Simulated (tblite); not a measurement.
**Run report: C7H13BFN, geometry relaxation (part 1 of 2)**

- system: C7H13BFN
- method: GFN2-xTB geometry optimisation, gas phase (tblite 0.8.0)

It belongs to a series of runs on one base structure; here: constitutional isomer.

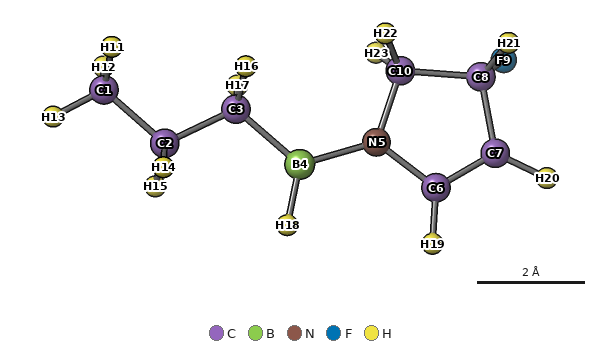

**Figure 1.** The starting structure (ball-and-stick view, seen at a tilt; atoms are numbered from 1 in the order of the input).

Input:
```
{"job": {"kind": "relax", "xc": "GFN2-xTB", "basis": "xTB"}, "charge": 0, "multiplicity": 1}
C      3.870800     0.488700    -0.241400
C      2.738300    -0.494700     0.057400
C      1.377100     0.149000    -0.103800
B      0.188300    -0.869000     0.204100
N     -1.271900    -0.446100     0.111200
C     -2.384300    -1.284300     0.361700
C     -3.516900    -0.643100     0.184900
C     -3.269700     0.771600    -0.227600
F     -3.797500     1.633000     0.708300
C     -1.746400     0.875300    -0.278400
H      3.781200     0.846500    -1.291300
H      3.803600     1.358500     0.449800
H      4.841000    -0.004200    -0.096700
H      2.842700    -1.370700    -0.621400
H      2.858300    -0.849600     1.115400
H      1.247100     0.509600    -1.140700
H      1.274000     1.023700     0.583300
H      0.442200    -1.990600     0.537000
H     -2.300300    -2.316300     0.675600
H     -4.487100    -1.092100     0.338100
H     -3.731900     0.963100    -1.224100
H     -1.401200     1.120000    -1.311400
H     -1.361900     1.648500     0.445500
```

The first line tells a small driver script what to run in tblite; the rest is the geometry in Å.

Machine: 1 CPU thread, shared host.

Run as:
```bash
OMP_NUM_THREADS=1 python <driver script> task.json out
```

What the program printed:
```
step      E/eV     max force
  0    -830.31503    3.399
  1    -830.60512    1.414
  2    -830.68290    1.212
  3    -830.73189    0.468
  4    -830.75732    0.438
  5    -830.76862    0.410
  6    -830.78351    0.248
  7    -830.79220    0.172
  8    -830.79976    0.163
  9    -830.80294    0.115
 10    -830.80493    0.102
 11    -830.80683    0.106
 12    -830.80879    0.116
 13    -830.81024    0.086
 14    -830.81121    0.057
 15    -830.81202    0.061
 16    -830.81280    0.069
 17    -830.81343    0.063
 18    -830.81384    0.037
 19    -830.81411    0.033
 20    -830.81432    0.036
 21    -830.81454    0.037
 22    -830.81476    0.033
 23    -830.81500    0.039
 24    -830.81524    0.037
 25    -830.81547    0.038
 26    -830.81571    0.035
 27    -830.81597    0.046
 28    -830.81624    0.048
 29    -830.81651    0.041
 30    -830.81681    0.042
 31    -830.81716    0.045
 32    -830.81754    0.045
 33    -830.81788    0.037
 34    -830.81816    0.032
 35    -830.81842    0.039
 36    -830.81871    0.047
 37    -830.81907    0.051
 38    -830.81950    0.052
 39    -830.81994    0.052
 40    -830.82033    0.051
 41    -830.82067    0.039
 42    -830.82094    0.034
 43    -830.82115    0.026
 44    -830.82129    0.028
 45    -830.82138    0.020
 46    -830.82144    0.017
 47    -830.82149    0.013
 48    -830.82153    0.015
 49    -830.82157    0.015
 50    -830.82162    0.017
 51    -830.82168    0.018
 52    -830.82172    0.016
 53    -830.82176    0.015
 54    -830.82178    0.012
 55    -830.82181    0.012
 56    -830.82184    0.011
 57    -830.82186    0.010
```

Trajectory as extended XYZ (Å, eV, eV/Å), 21 of the 58 frames kept, from step=0 to step=57:
```
23
Properties=species:S:1:pos:R:3:forces:R:3 step=0 energy=-830.31503
C     3.8708    0.4887   -0.2414   -0.0540   0.3690  -0.0880
C     2.7383   -0.4947    0.0574    0.6980  -0.3580   0.4520
C     1.3771    0.1490   -0.1038   -1.1390   0.0590   0.1200
B     0.1883   -0.8690    0.2041   -2.6800   0.4040   0.0620
N    -1.2719   -0.4461    0.1112    2.8050  -1.8810   0.3830
C    -2.3843   -1.2843    0.3617    1.6380   0.3600   0.0030
C    -3.5169   -0.6431    0.1849   -1.1210  -0.1800   0.0010
C    -3.2697    0.7716   -0.2276   -0.4120  -0.2220  -0.5050
F    -3.7975    1.6330    0.7083   -0.1710   0.3570  -0.1710
C    -1.7464    0.8753   -0.2784    0.6480   0.1830   0.0580
H     3.7812    0.8465   -1.2913    0.2010  -0.1610   0.7530
H     3.8036    1.3585    0.4498    0.1140  -0.5350  -0.5570
H     4.8410   -0.0042   -0.0967   -0.2570   0.2770  -0.1370
H     2.8427   -1.3707   -0.6214   -0.1570   0.4720   0.4640
H     2.8583   -0.8496    1.1154   -0.1330   0.1390  -0.8530
H     1.2471    0.5096   -1.1407    0.2070   0.1300   0.4030
H     1.2740    1.0237    0.5833    0.2310  -0.4080  -0.5910
H     0.4422   -1.9906    0.5370   -0.4080   0.5520  -0.1940
H    -2.3003   -2.3163    0.6756    0.4030   0.3250  -0.1270
H    -4.4871   -1.0921    0.3381    0.0680   0.3780  -0.1150
H    -3.7319    0.9631   -1.2241   -0.0150   0.3670   0.6220
H    -1.4012    1.1200   -1.3114   -0.0860  -0.0550   0.7080
H    -1.3619    1.6485    0.4455   -0.3800  -0.5730  -0.6900
23
Properties=species:S:1:pos:R:3:forces:R:3 step=3 energy=-830.73189
C     3.8672    0.4917   -0.2407   -0.1630  -0.1250   0.0450
C     2.7429   -0.4934    0.0647   -0.3590   0.1230  -0.0680
C     1.3388    0.1363   -0.0981   -0.0060  -0.1620  -0.0120
B     0.1241   -0.8657    0.2104    0.3890   0.0030   0.0330
N    -1.2188   -0.4846    0.1167   -0.3520   0.2940  -0.0950
C    -2.3413   -1.2686    0.3624   -0.1760  -0.0880   0.0590
C    -3.5118   -0.6545    0.1841    0.1490  -0.1610   0.0260
C    -3.2723    0.7587   -0.2341    0.2040  -0.0720   0.0650
F    -3.8031    1.6471    0.6947    0.0540   0.0490  -0.2220
C    -1.7248    0.8532   -0.2731   -0.1460  -0.2930   0.0230
H     3.7895    0.8426   -1.2658    0.0510   0.0580  -0.0350
H     3.8083    1.3429    0.4301    0.0300   0.1080   0.0080
H     4.8317    0.0091   -0.1034    0.0370   0.0350  -0.0380
H     2.8365   -1.3539   -0.6029   -0.0660   0.0230   0.0530
H     2.8545   -0.8480    1.0894   -0.0240  -0.0600   0.0280
H     1.2558    0.5165   -1.1241    0.0060   0.0450   0.1120
H     1.2830    1.0110    0.5604   -0.0030  -0.0200  -0.1030
H     0.4170   -1.9623    0.5272   -0.3540   0.0350  -0.0190
H    -2.2770   -2.2986    0.6692    0.4270   0.0510  -0.0170
H    -4.4919   -1.0799    0.3345    0.2260   0.1660  -0.0560
H    -3.7369    0.9846   -1.2034   -0.0520   0.2460   0.1540
H    -1.4003    1.1168   -1.2834    0.1550  -0.0980   0.0970
H    -1.3759    1.6262    0.4206   -0.0290  -0.1580  -0.0380
23
Properties=species:S:1:pos:R:3:forces:R:3 step=6 energy=-830.78351
C     3.8536    0.4872   -0.2378    0.0510   0.1030  -0.0300
C     2.7209   -0.4898    0.0651    0.1950  -0.0590   0.0280
C     1.3296    0.1280   -0.0981    0.0030   0.1140  -0.0030
B     0.1255   -0.8590    0.2127   -0.1430  -0.0730  -0.0050
N    -1.2238   -0.4818    0.1141    0.0900  -0.0400   0.0250
C    -2.3346   -1.2743    0.3677    0.0750  -0.0440  -0.0040
C    -3.5003   -0.6610    0.1836    0.0200  -0.0090   0.0090
C    -3.2623    0.7493   -0.2339   -0.0630   0.0970  -0.0720
F    -3.7966    1.6558    0.6729    0.0660   0.0430   0.1090
C    -1.7300    0.8347   -0.2739    0.0980   0.1120  -0.0470
H     3.7952    0.8471   -1.2634   -0.0500   0.0020  -0.0120
H     3.8114    1.3489    0.4260   -0.0380   0.0040   0.0070
H     4.8281    0.0144   -0.1081   -0.1140  -0.0290   0.0160
H     2.8258   -1.3498   -0.5958   -0.0810  -0.0730  -0.0660
H     2.8480   -0.8527    1.0857   -0.0850  -0.0170   0.0670
H     1.2560    0.5227   -1.1134   -0.0600   0.0180  -0.1240
H     1.2824    1.0072    0.5470   -0.0670   0.0980   0.0910
H     0.3733   -1.9600    0.5257   -0.1630  -0.0870   0.0360
H    -2.2225   -2.2970    0.6686    0.2310  -0.0820   0.0400
H    -4.4787   -1.0647    0.3295   -0.0880  -0.0500   0.0140
H    -3.7413    1.0127   -1.1832   -0.0050   0.0070  -0.0920
H    -1.3828    1.1042   -1.2701    0.1030  -0.0590  -0.1200
H    -1.3818    1.6051    0.4145    0.0250   0.0240   0.1350
23
Properties=species:S:1:pos:R:3:forces:R:3 step=9 energy=-830.80294
C     3.8496    0.4928   -0.2388   -0.0090  -0.0260   0.0010
C     2.7220   -0.4920    0.0667   -0.0560   0.0560  -0.0270
C     1.3279    0.1340   -0.0988   -0.0470  -0.0320   0.0150
B     0.1203   -0.8609    0.2124    0.0490  -0.0580   0.0040
N    -1.2227   -0.4807    0.1142   -0.0130   0.0480  -0.0240
C    -2.3270   -1.2813    0.3698    0.0480   0.0530  -0.0220
C    -3.4937   -0.6645    0.1840   -0.0020  -0.0230  -0.0050
C    -3.2601    0.7523   -0.2389    0.0530  -0.0030   0.0090
F    -3.7844    1.6628    0.6729    0.0680  -0.0360   0.0860
C    -1.7251    0.8375   -0.2791    0.0780  -0.0180   0.0110
H     3.7918    0.8504   -1.2657   -0.0640  -0.0080   0.0180
H     3.8083    1.3543    0.4262   -0.0470  -0.0280  -0.0110
H     4.8175    0.0131   -0.1084    0.0040  -0.0130   0.0170
H     2.8122   -1.3547   -0.5987   -0.0200   0.0390   0.0200
H     2.8362   -0.8566    1.0910   -0.0290   0.0250  -0.0410
H     1.2493    0.5265   -1.1189   -0.0220  -0.0280   0.0160
H     1.2742    1.0147    0.5494   -0.0330  -0.0060   0.0120
H     0.3341   -1.9707    0.5295   -0.0280   0.0030   0.0060
H    -2.1703   -2.3036    0.6724    0.0040   0.1080  -0.0140
H    -4.4776   -1.0620    0.3282   -0.0010  -0.0440   0.0090
H    -3.7437    1.0268   -1.1834    0.0150  -0.0710  -0.0730
H    -1.3622    1.0916   -1.2760    0.0290   0.0200  -0.0140
H    -1.3812    1.5972    0.4256    0.0240   0.0420   0.0060
23
Properties=species:S:1:pos:R:3:forces:R:3 step=11 energy=-830.80683
C     3.8487    0.4928   -0.2392   -0.0530  -0.0310   0.0080
C     2.7201   -0.4893    0.0655   -0.0860  -0.0030   0.0060
C     1.3247    0.1341   -0.0979   -0.0130  -0.0060   0.0010
B     0.1207   -0.8652    0.2124    0.0150   0.0460  -0.0070
N    -1.2207   -0.4781    0.1129    0.0500   0.0040  -0.0100
C    -2.3230   -1.2786    0.3682   -0.0360   0.0540  -0.0130
C    -3.4927   -0.6662    0.1836    0.0220   0.0370  -0.0230
C    -3.2569    0.7533   -0.2398    0.0290  -0.0350  -0.0020
F    -3.7769    1.6611    0.6802    0.0740  -0.0720  -0.0220
C    -1.7185    0.8389   -0.2797   -0.0400   0.0330  -0.0110
H     3.7861    0.8503   -1.2651   -0.0320  -0.0010  -0.0060
H     3.8040    1.3531    0.4256   -0.0270  -0.0010   0.0050
H     4.8153    0.0115   -0.1070    0.0100  -0.0020   0.0030
H     2.8082   -1.3532   -0.5985   -0.0140   0.0390   0.0100
H     2.8317   -0.8553    1.0895   -0.0140   0.0260  -0.0290
H     1.2459    0.5249   -1.1197   -0.0320  -0.0250   0.0490
H     1.2699    1.0160    0.5515   -0.0360  -0.0510  -0.0270
H     0.3259   -1.9735    0.5310    0.0070  -0.0400   0.0120
H    -2.1614   -2.2978    0.6725   -0.0020   0.0430   0.0000
H    -4.4780   -1.0655    0.3289    0.0750  -0.0090  -0.0040
H    -3.7426    1.0230   -1.1892    0.0580  -0.0470   0.0680
H    -1.3565    1.0911   -1.2790    0.0200   0.0330   0.0400
H    -1.3789    1.5996    0.4286    0.0250   0.0070  -0.0500
23
Properties=species:S:1:pos:R:3:forces:R:3 step=14 energy=-830.81121
C     3.8419    0.4907   -0.2390   -0.0230   0.0240  -0.0010
C     2.7107   -0.4866    0.0649    0.0270  -0.0310   0.0150
C     1.3183    0.1328   -0.0967   -0.0020  -0.0070  -0.0050
B     0.1216   -0.8681    0.2127   -0.0230  -0.0110   0.0160
N    -1.2153   -0.4737    0.1101   -0.0010  -0.0040   0.0050
C    -2.3175   -1.2719    0.3660    0.0280  -0.0290   0.0140
C    -3.4880   -0.6653    0.1806    0.0410  -0.0050  -0.0080
C    -3.2488    0.7514   -0.2411    0.0190   0.0060   0.0030
F    -3.7598    1.6528    0.6863   -0.0040   0.0110  -0.0150
C    -1.7126    0.8422   -0.2819    0.0120   0.0020  -0.0130
H     3.7757    0.8498   -1.2643   -0.0030  -0.0070  -0.0060
H     3.7956    1.3514    0.4252   -0.0130   0.0080   0.0120
H     4.8106    0.0103   -0.1056   -0.0530   0.0160  -0.0150
H     2.8003   -1.3484   -0.5982   -0.0180  -0.0270  -0.0310
H     2.8236   -0.8518    1.0864   -0.0090  -0.0100   0.0500
H     1.2373    0.5214   -1.1167   -0.0400   0.0080  -0.0200
H     1.2597    1.0131    0.5516   -0.0350  -0.0020   0.0080
H     0.3145   -1.9796    0.5337    0.0380   0.0070  -0.0030
H    -2.1477   -2.2866    0.6729   -0.0210  -0.0460   0.0200
H    -4.4698   -1.0700    0.3289    0.0440   0.0080  -0.0110
H    -3.7354    1.0159   -1.1887    0.0150   0.0290   0.0270
H    -1.3460    1.0943   -1.2783    0.0070   0.0470  -0.0030
H    -1.3736    1.6028    0.4265    0.0150   0.0130  -0.0370
23
Properties=species:S:1:pos:R:3:forces:R:3 step=17 energy=-830.81343
C     3.8345    0.4922   -0.2388   -0.0090  -0.0020   0.0010
C     2.7074   -0.4890    0.0663   -0.0230   0.0170  -0.0090
C     1.3147    0.1310   -0.0967   -0.0150  -0.0080   0.0030
B     0.1211   -0.8703    0.2148    0.0430  -0.0240   0.0010
N    -1.2123   -0.4722    0.1094    0.0100  -0.0110   0.0030
C    -2.3117   -1.2724    0.3667    0.0240  -0.0210   0.0050
C    -3.4803   -0.6652    0.1781    0.0010  -0.0170   0.0110
C    -3.2420    0.7510   -0.2411    0.0060   0.0170   0.0020
F    -3.7521    1.6502    0.6874   -0.0220   0.0370   0.0220
C    -1.7082    0.8441   -0.2847    0.0480  -0.0220   0.0070
H     3.7696    0.8488   -1.2651   -0.0210   0.0060   0.0040
H     3.7893    1.3520    0.4269   -0.0220   0.0050  -0.0040
H     4.8020    0.0118   -0.1069    0.0000   0.0050  -0.0030
H     2.7942   -1.3492   -0.6013   -0.0010  -0.0040   0.0260
H     2.8186   -0.8514    1.0906   -0.0050  -0.0140  -0.0190
H     1.2274    0.5202   -1.1169   -0.0050  -0.0060   0.0030
H     1.2498    1.0105    0.5522   -0.0040  -0.0010   0.0050
H     0.3153   -1.9820    0.5347    0.0270   0.0120   0.0010
H    -2.1448   -2.2875    0.6759   -0.0060  -0.0200   0.0090
H    -4.4595   -1.0711    0.3273   -0.0260  -0.0030  -0.0070
H    -3.7297    1.0166   -1.1851   -0.0180   0.0420  -0.0430
H    -1.3399    1.1026   -1.2786    0.0000  -0.0010  -0.0290
H    -1.3684    1.6066    0.4202    0.0170   0.0130   0.0120
23
Properties=species:S:1:pos:R:3:forces:R:3 step=20 energy=-830.81432
C     3.8305    0.4929   -0.2387   -0.0040   0.0010  -0.0020
C     2.7043   -0.4888    0.0663    0.0000   0.0020   0.0000
C     1.3122    0.1302   -0.0965    0.0050   0.0090   0.0010
B     0.1240   -0.8731    0.2156   -0.0080   0.0010  -0.0040
N    -1.2089   -0.4735    0.1094    0.0050  -0.0110   0.0010
C    -2.3083   -1.2741    0.3673   -0.0220   0.0110  -0.0050
C    -3.4769   -0.6660    0.1779   -0.0080   0.0200  -0.0030
C    -3.2389    0.7524   -0.2413   -0.0010  -0.0010  -0.0040
F    -3.7503    1.6519    0.6892    0.0140  -0.0090  -0.0190
C    -1.7028    0.8438   -0.2853   -0.0180   0.0050   0.0020
H     3.7645    0.8491   -1.2650   -0.0200   0.0100   0.0030
H     3.7840    1.3526    0.4271   -0.0170   0.0020  -0.0070
H     4.7982    0.0130   -0.1078    0.0040   0.0080   0.0000
H     2.7915   -1.3499   -0.6000   -0.0010   0.0010   0.0140
H     2.8158   -0.8525    1.0902   -0.0060  -0.0030  -0.0160
H     1.2226    0.5190   -1.1166    0.0030  -0.0030   0.0040
H     1.2452    1.0092    0.5530    0.0030   0.0000   0.0000
H     0.3196   -1.9829    0.5356    0.0270  -0.0200   0.0100
H    -2.1444   -2.2899    0.6781    0.0040   0.0100  -0.0030
H    -4.4573   -1.0719    0.3257    0.0030   0.0080  -0.0080
H    -3.7280    1.0209   -1.1865    0.0190   0.0150   0.0230
H    -1.3376    1.1054   -1.2811   -0.0010  -0.0340   0.0120
H    -1.3640    1.6090    0.4185    0.0170  -0.0210   0.0010
23
Properties=species:S:1:pos:R:3:forces:R:3 step=23 energy=-830.81500
C     3.8266    0.4937   -0.2390    0.0000   0.0140  -0.0050
C     2.7016   -0.4879    0.0660    0.0190  -0.0160   0.0050
C     1.3104    0.1303   -0.0961   -0.0030  -0.0090   0.0000
B     0.1260   -0.8763    0.2158   -0.0230  -0.0090   0.0110
N    -1.2068   -0.4760    0.1097   -0.0250   0.0010   0.0040
C    -2.3080   -1.2742    0.3672   -0.0030   0.0030  -0.0010
C    -3.4756   -0.6640    0.1774   -0.0040  -0.0020  -0.0130
C    -3.2359    0.7538   -0.2416    0.0110   0.0030   0.0080
F    -3.7471    1.6531    0.6882    0.0130   0.0070   0.0150
C    -1.6999    0.8426   -0.2851    0.0100  -0.0190   0.0030
H     3.7569    0.8512   -1.2645   -0.0050   0.0040  -0.0080
H     3.7767    1.3536    0.4260   -0.0040   0.0050   0.0050
H     4.7958    0.0159   -0.1086   -0.0100   0.0180  -0.0050
H     2.7892   -1.3507   -0.5965   -0.0010  -0.0110  -0.0320
H     2.8127   -0.8542    1.0877    0.0020   0.0070   0.0380
H     1.2195    0.5178   -1.1159    0.0030   0.0100  -0.0120
H     1.2422    1.0084    0.5537    0.0030   0.0090   0.0040
H     0.3272   -1.9860    0.5379    0.0030   0.0100  -0.0020
H    -2.1431   -2.2899    0.6792   -0.0130   0.0170  -0.0080
H    -4.4559   -1.0707    0.3228   -0.0050   0.0120  -0.0040
H    -3.7242    1.0280   -1.1850    0.0160  -0.0090  -0.0030
H    -1.3356    1.1012   -1.2816    0.0070  -0.0230   0.0030
H    -1.3574    1.6070    0.4178    0.0080  -0.0200  -0.0020
23
Properties=species:S:1:pos:R:3:forces:R:3 step=26 energy=-830.81571
C     3.8217    0.4965   -0.2400   -0.0180  -0.0030   0.0040
C     2.7005   -0.4894    0.0665   -0.0220   0.0010   0.0010
C     1.3083    0.1294   -0.0958   -0.0030  -0.0100   0.0000
B     0.1254   -0.8803    0.2175    0.0220   0.0130   0.0050
N    -1.2069   -0.4794    0.1109    0.0100  -0.0110   0.0120
C    -2.3094   -1.2739    0.3668   -0.0060  -0.0140   0.0030
C    -3.4753   -0.6617    0.1747   -0.0080  -0.0050  -0.0030
C    -3.2314    0.7559   -0.2409    0.0020   0.0070   0.0020
F    -3.7409    1.6551    0.6896    0.0150   0.0090   0.0250
C    -1.6959    0.8393   -0.2846    0.0150  -0.0060  -0.0030
H     3.7476    0.8542   -1.2652    0.0040  -0.0020  -0.0010
H     3.7680    1.3556    0.4257    0.0020   0.0040   0.0040
H     4.7922    0.0220   -0.1103    0.0040   0.0200  -0.0100
H     2.7869   -1.3526   -0.5973    0.0070   0.0160  -0.0040
H     2.8098   -0.8546    1.0899    0.0130   0.0140  -0.0030
H     1.2167    0.5177   -1.1163    0.0070  -0.0050   0.0170
H     1.2396    1.0083    0.5546    0.0070  -0.0180  -0.0130
H     0.3361   -1.9883    0.5402   -0.0310   0.0150  -0.0050
H    -2.1443   -2.2881    0.6794   -0.0220  -0.0270   0.0020
H    -4.4556   -1.0674    0.3189   -0.0250   0.0110  -0.0030
H    -3.7170    1.0340   -1.1839    0.0030  -0.0070  -0.0190
H    -1.3324    1.0928   -1.2819    0.0160  -0.0030  -0.0140
H    -1.3485    1.6019    0.4168    0.0070   0.0030   0.0020
23
Properties=species:S:1:pos:R:3:forces:R:3 step=28 energy=-830.81624
C     3.8169    0.4986   -0.2405   -0.0050   0.0000   0.0030
C     2.6987   -0.4907    0.0671   -0.0050   0.0190  -0.0040
C     1.3066    0.1277   -0.0955    0.0090   0.0030   0.0020
B     0.1258   -0.8822    0.2193    0.0050   0.0120  -0.0010
N    -1.2067   -0.4828    0.1129    0.0110  -0.0090   0.0070
C    -2.3112   -1.2747    0.3667   -0.0140  -0.0150   0.0030
C    -3.4760   -0.6605    0.1722   -0.0010   0.0070   0.0110
C    -3.2279    0.7580   -0.2401    0.0010  -0.0050  -0.0080
F    -3.7347    1.6574    0.6931    0.0250  -0.0140  -0.0080
C    -1.6916    0.8360   -0.2843   -0.0090   0.0150  -0.0070
H     3.7413    0.8563   -1.2659   -0.0010  -0.0020   0.0080
H     3.7620    1.3575    0.4259   -0.0030   0.0000  -0.0040
H     4.7898    0.0285   -0.1125    0.0030   0.0110  -0.0070
H     2.7859   -1.3528   -0.5989    0.0090   0.0220   0.0240
H     2.8090   -0.8535    1.0920    0.0110   0.0060  -0.0360
H     1.2155    0.5174   -1.1155    0.0040  -0.0140   0.0130
H     1.2386    1.0069    0.5543    0.0040  -0.0150  -0.0040
H     0.3397   -1.9885    0.5414   -0.0330  -0.0140   0.0060
H    -2.1476   -2.2888    0.6795   -0.0260  -0.0400   0.0040
H    -4.4578   -1.0638    0.3158   -0.0090   0.0150  -0.0060
H    -3.7112    1.0374   -1.1846    0.0020   0.0030   0.0120
H    -1.3285    1.0857   -1.2832    0.0150   0.0030   0.0000
H    -1.3414    1.5979    0.4164    0.0080   0.0100  -0.0060
```

Run time: the GFN2-xTB geometry optimisation behind this (23 atoms in its input) needed 0.82 s (wall time) on one thread of Arm Neoverse N1, with a peak memory of 0.18 GiB. The machine was shared, so the time is rough.
